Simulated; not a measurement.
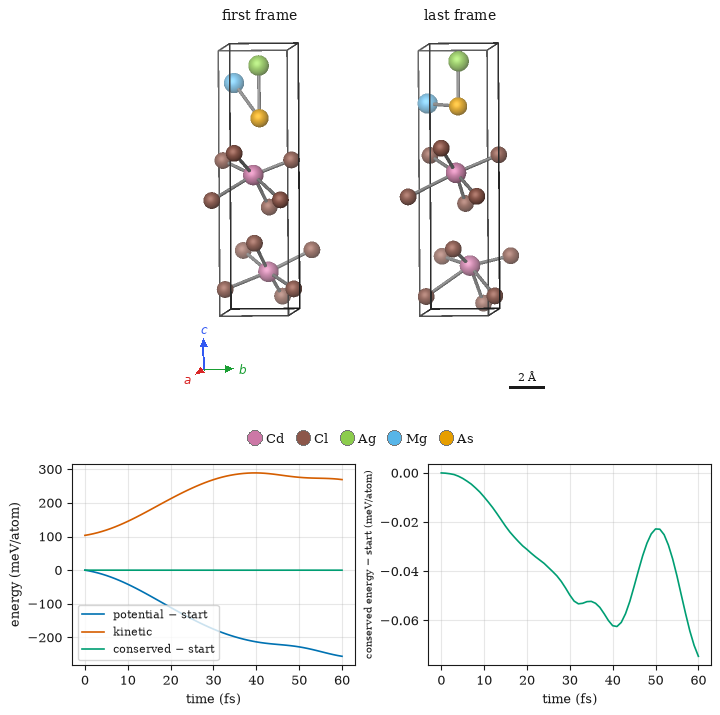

First-principles dynamics of an interface cell of composition MgCd$_{2}$AgAsCl$_{4}$ (9 atoms in the cell), 60 fs long. Style: ball-and-stick. Shown: the simulation cell, from a free direction. Bonds to atoms that aren't drawn are left out.

Method: DFT, PAW plane waves, PBE. Set-up: plane-wave cutoff 420 eV; k-point mesh 4 × 4 × 1; cold smearing 0.15 eV; Nosé-Hoover thermostat (NVT); set temperature 900 K; time step 1 fs.

The input:
```yaml
crystal:
  lattice:
    - [4.088478, -0.026011, 0.072608]
    - [-2.021711, -3.692354, -0.089205]
    - [0.266134, 0.223897, 15.506198]
  atoms:
    - { symbol: Cd, position: [0.938932, 0.701297, 0.164033] }
    - { symbol: Cd, position: [0.259431, 0.377216, 0.510929] }
    - { symbol: Cl, position: [0.488766, 0.995539, 0.086835] }
    - { symbol: Cl, position: [0.828003, 0.699688, 0.404894] }
    - { symbol: Cl, position: [0.248872, 0.387047, 0.253637] }
    - { symbol: Cl, position: [0.481158, 0.972618, 0.572598] }
    - { symbol: Ag, position: [0.560356, 0.512591, 0.931414] }
    - { symbol: Mg, position: [0.905446, 0.209742, 0.875601] }
    - { symbol: As, position: [0.577986, 0.524217, 0.73326] }
kpoints:
  mp_grid: { grid: [4, 4, 1] }
magnetization:
  spin_polarized: false
scf:
  occupations: { method: cold, width: 0.15 }
hamiltonian:
  pseudopotentials: { kind: paw }
  xc: pbe
basis:
  ecutwfc: 420
md:
  timestep: 1.0
  n_steps: 60
  ensemble: nvt_nose_hoover
  temperature: 900.0
  initial_velocities: maxwell_boltzmann
  seed: 153373
```

Launched with:
```bash
dft run input.yaml --threads 2 --pin off --max-ram 2560MiB --backend cpu --events-out ev --progress --plain --runs-dir out
```

### Check the integration.

The conserved quantity stays between −0.075 and 0 meV per atom of its start. A straight-line fit has a slope that amounts to −0.052 meV per atom over 60 fs (under 0.1 % of the mean kinetic energy), and the ripple about it is under 0.1 % of the kinetic energy's fluctuation. With a drift under 2 % and a ripple under 7 %, the integration is accurate. The mean temperature in the second half is 2430 K (standard deviation 57 K). That is above the set 900 K, because the structure releases potential energy faster than the thermostat removes it. The potential energy is still drifting at the end, so the run hasn't reached equilibrium. The potential energy in the second half lies on average 220 meV per atom below the first frame.

Limits of the set-up: the k-point mesh is coarse for a cell with partly filled bands.

Cost: the run behind this (9 atoms in its input) needed 4.2 min of wall time on 2 threads of Arm Neoverse V1. The host was shared, and the program was a development build.
